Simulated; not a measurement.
# Molecular dynamics, with input and output: C$_{2}$H$_{3}$NSi (part 1 of 3)

C$_{2}$H$_{3}$NSi, computed with UKS revPBE-D4/def2-SVP.

It belongs to a series of runs on one base structure; here: dynamics from the highest image of the converged band. Figures and captions count atoms from 1; the log counts them from 0 in places.

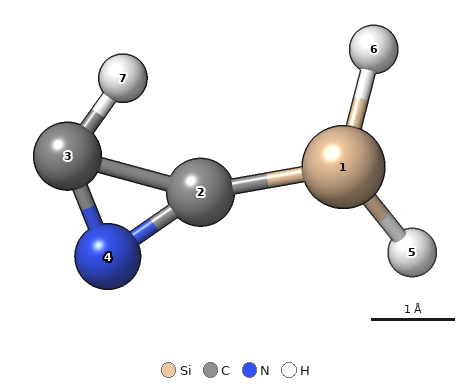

Fig. 1: The input geometry (ball-and-stick view, seen on its broad side; atoms are numbered from 1 in the order of the input). Bond lengths as drawn: C–C 1.69 Å, C–H 1.15 Å, C–N 1.32 to 1.36 Å, C–Si 1.77 Å and H–Si 1.50 Å.

### Input file
```yaml
crystal:
  periodic: [false, false, false]
  atoms:
    - { symbol: Si, position_ang: [-0.434816, 1.164905, -0.525949] }
    - { symbol: C, position_ang: [0.062229, -0.48629, -0.149213] }
    - { symbol: C, position_ang: [1.11297, -1.544678, 0.640498] }
    - { symbol: "N", position_ang: [0.461072, -1.744191, -0.491116] }
    - { symbol: H, position_ang: [-1.636868, 1.175327, -1.426806] }
    - { symbol: H, position_ang: [-0.587991, 1.998223, 0.71329] }
    - { symbol: H, position_ang: [1.023404, -0.563297, 1.239295] }
magnetization:
  spin_polarized: true
basis:
  gaussian: { orbitals: def2-SVP }
hamiltonian:
  xc: revpbe
  dispersion: d4
md:
  timestep: 0.5
  n_steps: 200
  ensemble: nve
  temperature: 300.0
  initial_velocities: maxwell_boltzmann
  seed: 3750
```

Hardware: 2 threads of Intel Xeon @ 2.50GHz (Skylake/Cascade Lake), 16 GiB of memory available, shared host.

Launch command:
```bash
dft run input.yaml --threads 2 --pin off --max-ram 3072MiB --backend cpu --events-out ev --progress --plain --runs-dir out
```

### Output
```
Engine: dft, x86_64-unknown-linux-gnu
Functional definition: revPBE
  parameter kappa = 1.245
  parameter beta = 0.06672455060314922
  exchange = pbe_x(kappa = kappa, mu = beta*pi^2/3)
  correlation = pbe_c(beta = beta)
858 factors; their error is unknown
mean field evaluation 1: about -11470.4293 eV, gradient 3.3e1 eV
mean field evaluation 2: about -11439.9521 eV, gradient 7.5e1 eV
mean field evaluation 4: about -11474.3330 eV, gradient 2.1e1 eV
mean field evaluation 8: about -11476.9450 eV, gradient 1.2e-1 eV
mean field evaluation 16: about -11476.8754 eV, gradient 4.8e-4 eV
mean field -11476.87539358 eV, -421.7673914087 hartree, gradient 3.9e-5 eV, S^2 0.000000; 1 other end points of the search recorded, 0 dependent functions left out
the calculation of the forces begins
reference -11476.87542774 eV, -421.7673926637 hartree; 18, 18 occupied and 57, 57 virtual orbitals, 858 factors
md step     0: t =     0.00 fs  T =   300.0 K  F+E_penalty+E_count = -11477.34024728 eV  E_kin = 0.193890 eV  conserved = -11477.14635728 eV  (46 SCF iters)
these checks for a lower state are left out or cut short: starts, cluster_reference, orbital_swaps, neighbouring_geometries, increment
858 factors; their error is unknown
mean field -11476.87060364 eV, -421.7672153814 hartree, gradient 1.0e-5 eV, S^2 0.000000; 0 other end points of the search recorded, 0 dependent functions left out
the calculation of the forces begins
reference -11476.87063774 eV, -421.7672166346 hartree; 18, 18 occupied and 57, 57 virtual orbitals, 858 factors
md step     1: t =     0.50 fs  T =   292.4 K  F+E_penalty+E_count = -11477.33532519 eV  E_kin = 0.188986 eV  conserved = -11477.14633896 eV  (40 SCF iters, 3 dispersion substeps)
[... from here on the SCF iterations and repeated set-up lines of each step are left out, up to the last step ...]
md step     2: t =     1.00 fs  T =   270.8 K  F+E_penalty+E_count = -11477.32121480 eV  E_kin = 0.175040 eV  conserved = -11477.14617520 eV  (40 SCF iters, 3 dispersion substeps)
md step     3: t =     1.50 fs  T =   239.5 K  F+E_penalty+E_count = -11477.30066497 eV  E_kin = 0.154773 eV  conserved = -11477.14589223 eV  (39 SCF iters, 3 dispersion substeps)
md step     4: t =     2.00 fs  T =   205.2 K  F+E_penalty+E_count = -11477.27821289 eV  E_kin = 0.132640 eV  conserved = -11477.14557258 eV  (39 SCF iters, 3 dispersion substeps)
md step     5: t =     2.50 fs  T =   175.7 K  F+E_penalty+E_count = -11477.25888603 eV  E_kin = 0.113555 eV  conserved = -11477.14533124 eV  (40 SCF iters, 3 dispersion substeps)
md step     6: t =     3.00 fs  T =   156.6 K  F+E_penalty+E_count = -11477.24645572 eV  E_kin = 0.101197 eV  conserved = -11477.14525830 eV  (38 SCF iters, 3 dispersion substeps)
md step     7: t =     3.50 fs  T =   149.6 K  F+E_penalty+E_count = -11477.24207389 eV  E_kin = 0.096704 eV  conserved = -11477.14536955 eV  (39 SCF iters, 3 dispersion substeps)
md step     8: t =     4.00 fs  T =   152.3 K  F+E_penalty+E_count = -11477.24403423 eV  E_kin = 0.098436 eV  conserved = -11477.14559796 eV  (39 SCF iters, 3 dispersion substeps)
md step     9: t =     4.50 fs  T =   159.3 K  F+E_penalty+E_count = -11477.24876710 eV  E_kin = 0.102930 eV  conserved = -11477.14583746 eV  (40 SCF iters, 3 dispersion substeps)
md step    10: t =     5.00 fs  T =   164.7 K  F+E_penalty+E_count = -11477.25244621 eV  E_kin = 0.106447 eV  conserved = -11477.14599918 eV  (40 SCF iters, 3 dispersion substeps)
md step    11: t =     5.50 fs  T =   164.5 K  F+E_penalty+E_count = -11477.25236789 eV  E_kin = 0.106323 eV  conserved = -11477.14604503 eV  (40 SCF iters, 3 dispersion substeps)
md step    12: t =     6.00 fs  T =   157.2 K  F+E_penalty+E_count = -11477.24759176 eV  E_kin = 0.101606 eV  conserved = -11477.14598528 eV  (39 SCF iters, 3 dispersion substeps)
md step    13: t =     6.50 fs  T =   143.9 K  F+E_penalty+E_count = -11477.23884132 eV  E_kin = 0.092984 eV  conserved = -11477.14585728 eV  (40 SCF iters, 3 dispersion substeps)
md step    14: t =     7.00 fs  T =   127.3 K  F+E_penalty+E_count = -11477.22796353 eV  E_kin = 0.082260 eV  conserved = -11477.14570382 eV  (40 SCF iters, 3 dispersion substeps)
md step    15: t =     7.50 fs  T =   111.0 K  F+E_penalty+E_count = -11477.21727404 eV  E_kin = 0.071714 eV  conserved = -11477.14555966 eV  (40 SCF iters, 3 dispersion substeps)
md step    16: t =     8.00 fs  T =    98.3 K  F+E_penalty+E_count = -11477.20899775 eV  E_kin = 0.063549 eV  conserved = -11477.14544894 eV  (40 SCF iters, 3 dispersion substeps)
md step    17: t =     8.50 fs  T =    92.0 K  F+E_penalty+E_count = -11477.20487439 eV  E_kin = 0.059490 eV  conserved = -11477.14538397 eV  (40 SCF iters, 3 dispersion substeps)
md step    18: t =     9.00 fs  T =    93.7 K  F+E_penalty+E_count = -11477.20592955 eV  E_kin = 0.060559 eV  conserved = -11477.14537101 eV  (39 SCF iters, 3 dispersion substeps)
md step    19: t =     9.50 fs  T =   103.6 K  F+E_penalty+E_count = -11477.21236276 eV  E_kin = 0.066951 eV  conserved = -11477.14541151 eV  (40 SCF iters, 3 dispersion substeps)
md step    20: t =    10.00 fs  T =   120.7 K  F+E_penalty+E_count = -11477.22352302 eV  E_kin = 0.078020 eV  conserved = -11477.14550268 eV  (40 SCF iters, 3 dispersion substeps)
md step    21: t =    10.50 fs  T =   142.8 K  F+E_penalty+E_count = -11477.23795770 eV  E_kin = 0.092321 eV  conserved = -11477.14563678 eV  (40 SCF iters, 3 dispersion substeps)
md step    22: t =    11.00 fs  T =   166.7 K  F+E_penalty+E_count = -11477.25354710 eV  E_kin = 0.107748 eV  conserved = -11477.14579924 eV  (40 SCF iters, 3 dispersion substeps)
md step    23: t =    11.50 fs  T =   188.4 K  F+E_penalty+E_count = -11477.26775514 eV  E_kin = 0.121789 eV  conserved = -11477.14596591 eV  (50 SCF iters, 3 dispersion substeps)
md step    24: t =    12.00 fs  T =   204.1 K  F+E_penalty+E_count = -11477.27802903 eV  E_kin = 0.131927 eV  conserved = -11477.14610253 eV  (38 SCF iters, 3 dispersion substeps)
md step    25: t =    12.50 fs  T =   210.7 K  F+E_penalty+E_count = -11477.28234614 eV  E_kin = 0.136177 eV  conserved = -11477.14616913 eV  (40 SCF iters, 3 dispersion substeps)
md step    26: t =    13.00 fs  T =   206.9 K  F+E_penalty+E_count = -11477.27982761 eV  E_kin = 0.133695 eV  conserved = -11477.14613230 eV  (40 SCF iters, 3 dispersion substeps)
md step    27: t =    13.50 fs  T =   193.8 K  F+E_penalty+E_count = -11477.27122380 eV  E_kin = 0.125240 eV  conserved = -11477.14598411 eV  (39 SCF iters, 3 dispersion substeps)
md step    28: t =    14.00 fs  T =   175.2 K  F+E_penalty+E_count = -11477.25898695 eV  E_kin = 0.113227 eV  conserved = -11477.14576000 eV  (40 SCF iters, 3 dispersion substeps)
md step    29: t =    14.50 fs  T =   156.5 K  F+E_penalty+E_count = -11477.24668919 eV  E_kin = 0.101152 eV  conserved = -11477.14553726 eV  (40 SCF iters, 3 dispersion substeps)
md step    30: t =    15.00 fs  T =   143.0 K  F+E_penalty+E_count = -11477.23782232 eV  E_kin = 0.092416 eV  conserved = -11477.14540584 eV  (40 SCF iters, 3 dispersion substeps)
md step    31: t =    15.50 fs  T =   137.7 K  F+E_penalty+E_count = -11477.23443005 eV  E_kin = 0.089007 eV  conserved = -11477.14542299 eV  (39 SCF iters, 3 dispersion substeps)
md step    32: t =    16.00 fs  T =   140.3 K  F+E_penalty+E_count = -11477.23626382 eV  E_kin = 0.090687 eV  conserved = -11477.14557655 eV  (40 SCF iters, 3 dispersion substeps)
md step    33: t =    16.50 fs  T =   147.2 K  F+E_penalty+E_count = -11477.24095965 eV  E_kin = 0.095166 eV  conserved = -11477.14579356 eV  (40 SCF iters, 3 dispersion substeps)
md step    34: t =    17.00 fs  T =   153.4 K  F+E_penalty+E_count = -11477.24512862 eV  E_kin = 0.099146 eV  conserved = -11477.14598253 eV  (39 SCF iters, 3 dispersion substeps)
md step    35: t =    17.50 fs  T =   154.2 K  F+E_penalty+E_count = -11477.24574744 eV  E_kin = 0.099669 eV  conserved = -11477.14607846 eV  (40 SCF iters, 3 dispersion substeps)
md step    36: t =    18.00 fs  T =   147.2 K  F+E_penalty+E_count = -11477.24117957 eV  E_kin = 0.095117 eV  conserved = -11477.14606264 eV  (39 SCF iters, 3 dispersion substeps)
md step    37: t =    18.50 fs  T =   132.4 K  F+E_penalty+E_count = -11477.23150536 eV  E_kin = 0.085549 eV  conserved = -11477.14595631 eV  (40 SCF iters, 3 dispersion substeps)
md step    38: t =    19.00 fs  T =   112.1 K  F+E_penalty+E_count = -11477.21824070 eV  E_kin = 0.072441 eV  conserved = -11477.14579972 eV  (40 SCF iters, 3 dispersion substeps)
md step    39: t =    19.50 fs  T =    89.9 K  F+E_penalty+E_count = -11477.20373789 eV  E_kin = 0.058104 eV  conserved = -11477.14563387 eV  (39 SCF iters, 3 dispersion substeps)
md step    40: t =    20.00 fs  T =    69.7 K  F+E_penalty+E_count = -11477.19054913 eV  E_kin = 0.045059 eV  conserved = -11477.14549028 eV  (40 SCF iters, 3 dispersion substeps)
md step    41: t =    20.50 fs  T =    55.0 K  F+E_penalty+E_count = -11477.18091897 eV  E_kin = 0.035531 eV  conserved = -11477.14538839 eV  (39 SCF iters, 3 dispersion substeps)
md step    42: t =    21.00 fs  T =    48.1 K  F+E_penalty+E_count = -11477.17645562 eV  E_kin = 0.031118 eV  conserved = -11477.14533797 eV  (40 SCF iters, 3 dispersion substeps)
md step    43: t =    21.50 fs  T =    50.5 K  F+E_penalty+E_count = -11477.17795836 eV  E_kin = 0.032616 eV  conserved = -11477.14534212 eV  (40 SCF iters, 3 dispersion substeps)
md step    44: t =    22.00 fs  T =    61.8 K  F+E_penalty+E_count = -11477.18535716 eV  E_kin = 0.039957 eV  conserved = -11477.14539970 eV  (40 SCF iters, 3 dispersion substeps)
md step    45: t =    22.50 fs  T =    80.8 K  F+E_penalty+E_count = -11477.19772888 eV  E_kin = 0.052223 eV  conserved = -11477.14550603 eV  (39 SCF iters, 3 dispersion substeps)
md step    46: t =    23.00 fs  T =   104.8 K  F+E_penalty+E_count = -11477.21338072 eV  E_kin = 0.067729 eV  conserved = -11477.14565136 eV  (39 SCF iters, 3 dispersion substeps)
md step    47: t =    23.50 fs  T =   130.3 K  F+E_penalty+E_count = -11477.23002056 eV  E_kin = 0.084202 eV  conserved = -11477.14581893 eV  (39 SCF iters, 3 dispersion substeps)
md step    48: t =    24.00 fs  T =   153.3 K  F+E_penalty+E_count = -11477.24504593 eV  E_kin = 0.099065 eV  conserved = -11477.14598072 eV  (39 SCF iters, 3 dispersion substeps)
md step    49: t =    24.50 fs  T =   170.0 K  F+E_penalty+E_count = -11477.25598694 eV  E_kin = 0.109885 eV  conserved = -11477.14610145 eV  (45 SCF iters, 3 dispersion substeps)
md step    50: t =    25.00 fs  T =   177.8 K  F+E_penalty+E_count = -11477.26107181 eV  E_kin = 0.114930 eV  conserved = -11477.14614206 eV  (39 SCF iters, 3 dispersion substeps)
md step    51: t =    25.50 fs  T =   176.0 K  F+E_penalty+E_count = -11477.25981732 eV  E_kin = 0.113742 eV  conserved = -11477.14607546 eV  (40 SCF iters, 3 dispersion substeps)
md step    52: t =    26.00 fs  T =   166.3 K  F+E_penalty+E_count = -11477.25341526 eV  E_kin = 0.107511 eV  conserved = -11477.14590393 eV  (39 SCF iters, 3 dispersion substeps)
md step    53: t =    26.50 fs  T =   153.1 K  F+E_penalty+E_count = -11477.24464281 eV  E_kin = 0.098968 eV  conserved = -11477.14567437 eV  (40 SCF iters, 3 dispersion substeps)
md step    54: t =    27.00 fs  T =   141.8 K  F+E_penalty+E_count = -11477.23711312 eV  E_kin = 0.091644 eV  conserved = -11477.14546961 eV  (38 SCF iters, 3 dispersion substeps)
md step    55: t =    27.50 fs  T =   137.1 K  F+E_penalty+E_count = -11477.23400401 eV  E_kin = 0.088630 eV  conserved = -11477.14537450 eV  (40 SCF iters, 3 dispersion substeps)
md step    56: t =    28.00 fs  T =   141.3 K  F+E_penalty+E_count = -11477.23677751 eV  E_kin = 0.091346 eV  conserved = -11477.14543135 eV  (40 SCF iters, 3 dispersion substeps)
md step    57: t =    28.50 fs  T =   153.1 K  F+E_penalty+E_count = -11477.24454457 eV  E_kin = 0.098929 eV  conserved = -11477.14561563 eV  (39 SCF iters, 3 dispersion substeps)
md step    58: t =    29.00 fs  T =   168.0 K  F+E_penalty+E_count = -11477.25442940 eV  E_kin = 0.108579 eV  conserved = -11477.14585046 eV  (39 SCF iters, 3 dispersion substeps)
md step    59: t =    29.50 fs  T =   180.5 K  F+E_penalty+E_count = -11477.26272293 eV  E_kin = 0.116674 eV  conserved = -11477.14604886 eV  (39 SCF iters, 3 dispersion substeps)
md step    60: t =    30.00 fs  T =   185.8 K  F+E_penalty+E_count = -11477.26621472 eV  E_kin = 0.120064 eV  conserved = -11477.14615071 eV  (40 SCF iters, 3 dispersion substeps)
md step    61: t =    30.50 fs  T =   181.0 K  F+E_penalty+E_count = -11477.26313587 eV  E_kin = 0.116995 eV  conserved = -11477.14614075 eV  (39 SCF iters, 3 dispersion substeps)
md step    62: t =    31.00 fs  T =   166.2 K  F+E_penalty+E_count = -11477.25346028 eV  E_kin = 0.107424 eV  conserved = -11477.14603578 eV  (40 SCF iters, 3 dispersion substeps)
md step    63: t =    31.50 fs  T =   143.6 K  F+E_penalty+E_count = -11477.23867646 eV  E_kin = 0.092805 eV  conserved = -11477.14587097 eV  (40 SCF iters, 3 dispersion substeps)
md step    64: t =    32.00 fs  T =   116.9 K  F+E_penalty+E_count = -11477.22126176 eV  E_kin = 0.075577 eV  conserved = -11477.14568434 eV  (39 SCF iters, 3 dispersion substeps)
md step    65: t =    32.50 fs  T =    90.6 K  F+E_penalty+E_count = -11477.20408963 eV  E_kin = 0.058581 eV  conserved = -11477.14550842 eV  (38 SCF iters, 3 dispersion substeps)
md step    66: t =    33.00 fs  T =    68.9 K  F+E_penalty+E_count = -11477.18990579 eV  E_kin = 0.044538 eV  conserved = -11477.14536757 eV  (39 SCF iters, 3 dispersion substeps)
md step    67: t =    33.50 fs  T =    55.2 K  F+E_penalty+E_count = -11477.18092786 eV  E_kin = 0.035650 eV  conserved = -11477.14527786 eV  (39 SCF iters, 3 dispersion substeps)
md step    68: t =    34.00 fs  T =    51.6 K  F+E_penalty+E_count = -11477.17857690 eV  E_kin = 0.033329 eV  conserved = -11477.14524771 eV  (39 SCF iters, 3 dispersion substeps)
md step    69: t =    34.50 fs  T =    58.9 K  F+E_penalty+E_count = -11477.18333296 eV  E_kin = 0.038054 eV  conserved = -11477.14527880 eV  (38 SCF iters, 3 dispersion substeps)
md step    70: t =    35.00 fs  T =    76.3 K  F+E_penalty+E_count = -11477.19470375 eV  E_kin = 0.049337 eV  conserved = -11477.14536637 eV  (40 SCF iters, 3 dispersion substeps)
md step    71: t =    35.50 fs  T =   101.8 K  F+E_penalty+E_count = -11477.21130096 eV  E_kin = 0.065802 eV  conserved = -11477.14549941 eV  (39 SCF iters, 3 dispersion substeps)
md step    72: t =    36.00 fs  T =   132.1 K  F+E_penalty+E_count = -11477.23102123 eV  E_kin = 0.085361 eV  conserved = -11477.14566038 eV  (48 SCF iters, 3 dispersion substeps)
md step    73: t =    36.50 fs  T =   163.2 K  F+E_penalty+E_count = -11477.25133039 eV  E_kin = 0.105504 eV  conserved = -11477.14582607 eV  (39 SCF iters, 3 dispersion substeps)
md step    74: t =    37.00 fs  T =   191.4 K  F+E_penalty+E_count = -11477.26964037 eV  E_kin = 0.123672 eV  conserved = -11477.14596863 eV  (39 SCF iters, 3 dispersion substeps)
md step    75: t =    37.50 fs  T =   213.0 K  F+E_penalty+E_count = -11477.28375294 eV  E_kin = 0.137694 eV  conserved = -11477.14605916 eV  (39 SCF iters, 3 dispersion substeps)
md step    76: t =    38.00 fs  T =   226.3 K  F+E_penalty+E_count = -11477.29231021 eV  E_kin = 0.146236 eV  conserved = -11477.14607461 eV  (39 SCF iters, 3 dispersion substeps)
md step    77: t =    38.50 fs  T =   230.8 K  F+E_penalty+E_count = -11477.29514742 eV  E_kin = 0.149142 eV  conserved = -11477.14600557 eV  (39 SCF iters, 3 dispersion substeps)
md step    78: t =    39.00 fs  T =   228.3 K  F+E_penalty+E_count = -11477.29341691 eV  E_kin = 0.147552 eV  conserved = -11477.14586481 eV  (39 SCF iters, 3 dispersion substeps)
md step    79: t =    39.50 fs  T =   222.3 K  F+E_penalty+E_count = -11477.28936549 eV  E_kin = 0.143675 eV  conserved = -11477.14569078 eV  (39 SCF iters, 3 dispersion substeps)
md step    80: t =    40.00 fs  T =   216.9 K  F+E_penalty+E_count = -11477.28574025 eV  E_kin = 0.140203 eV  conserved = -11477.14553693 eV  (39 SCF iters, 3 dispersion substeps)
md step    81: t =    40.50 fs  T =   215.9 K  F+E_penalty+E_count = -11477.28497028 eV  E_kin = 0.139518 eV  conserved = -11477.14545268 eV  (39 SCF iters, 3 dispersion substeps)
md step    82: t =    41.00 fs  T =   221.2 K  F+E_penalty+E_count = -11477.28841076 eV  E_kin = 0.142948 eV  conserved = -11477.14546252 eV  (38 SCF iters, 3 dispersion substeps)
md step    83: t =    41.50 fs  T =   232.7 K  F+E_penalty+E_count = -11477.29595607 eV  E_kin = 0.150400 eV  conserved = -11477.14555631 eV  (38 SCF iters, 3 dispersion substeps)
md step    84: t =    42.00 fs  T =   248.3 K  F+E_penalty+E_count = -11477.30617264 eV  E_kin = 0.160476 eV  conserved = -11477.14569633 eV  (39 SCF iters, 3 dispersion substeps)
md step    85: t =    42.50 fs  T =   264.6 K  F+E_penalty+E_count = -11477.31685862 eV  E_kin = 0.171024 eV  conserved = -11477.14583471 eV  (39 SCF iters, 3 dispersion substeps)
md step    86: t =    43.00 fs  T =   278.3 K  F+E_penalty+E_count = -11477.32576823 eV  E_kin = 0.179836 eV  conserved = -11477.14593255 eV  (39 SCF iters, 3 dispersion substeps)
md step    87: t =    43.50 fs  T =   286.6 K  F+E_penalty+E_count = -11477.33122218 eV  E_kin = 0.185252 eV  conserved = -11477.14596986 eV  (39 SCF iters, 3 dispersion substeps)
```

Timing: the revPBE-D4/def2-SVP dynamics run behind this (7 atoms in its input) took 5.3 min (wall time) on 2 threads of Intel Xeon Platinum 8259CL (Skylake/Cascade Lake). The machine was shared, and the program was a development build.
